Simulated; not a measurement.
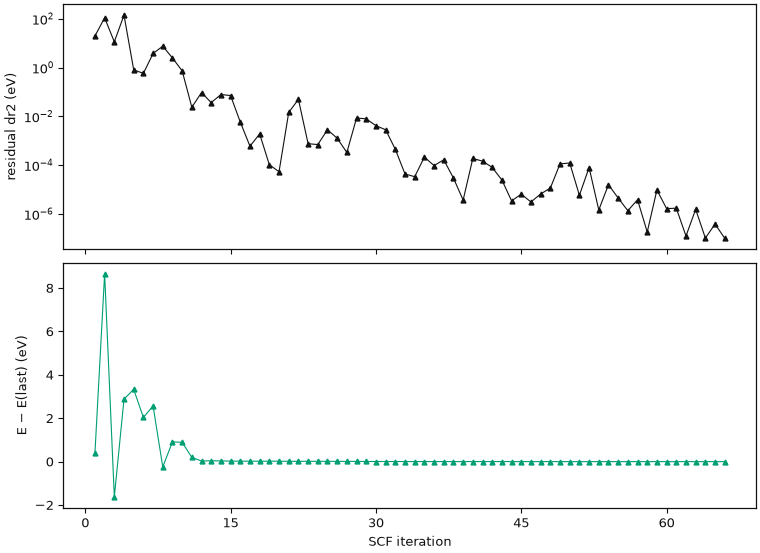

The plot shows the SCF iterations of a calculation: density residual dr2, Harris–Foulkes energy less its last value.

TbSe₂ (3 atoms in the cell), run with an electronic-structure code.

```
crystal:
  lattice:
    - [3.4709, -0.028212, 0.005361]
    - [-1.733069, 1.048916, 6.813605]
    - [1.759883, -3.001171, -0.014574]
  atoms:
    - { symbol: Se, position: [0.782101, 0.259427, 0.734336] }
    - { symbol: Tb, position: [0.350413, 0.007088, 0.332439], spin: 6.3, spin_axis: [0, 0, 1] }
    - { symbol: Se, position: [0.562666, 0.759389, 0.606246] }
kpoints:
  mp_grid: { grid: [6, 3, 6], shift: [0.5, 0.0, 0.0] }
magnetization:
  noncollinear: true
  spin_orbit: true
scf:
  occupations: { method: fermi_dirac, width: 0.0904 }
hamiltonian:
  pseudopotentials: { kind: paw_fr }
  xc: r2scan
  hubbard: { sites: [{ species: Tb, l: f, u_eff: 1.0 }], double_counting: fll }
basis:
  ecutwfc: 500
output:
  forces: true
  stress: true
  eigenvalues: true
```

Launched with:
```bash
dft run input.yaml --threads 1 --pin off --max-ram 2560MiB --backend cpu --events-out ev --progress --plain --runs-dir out
```

How did this run end?

Answer. It did not finish: the time limit cut it off after 66 iterations. The residual first shoots up to about 140 at step 4. It then comes down slowly and unevenly, and has reached only 10⁻⁷ when the run stops. The program keeps the magnetisation out of the quasi-Newton mixer until iteration 7 and then restarts the mixer with it.

Read the residual at the first and at the last step drawn.

Answer. It starts near 20 and ends near 10⁻⁷ eV.

Time and hardware: the run behind this (3 atoms in its input) was stopped at its time limit after 13 min of wall time on one thread of Intel Xeon 6975P-C (Granite Rapids), with a peak memory of 2 GiB. The host was shared, so the time is rough. The program was a development build.
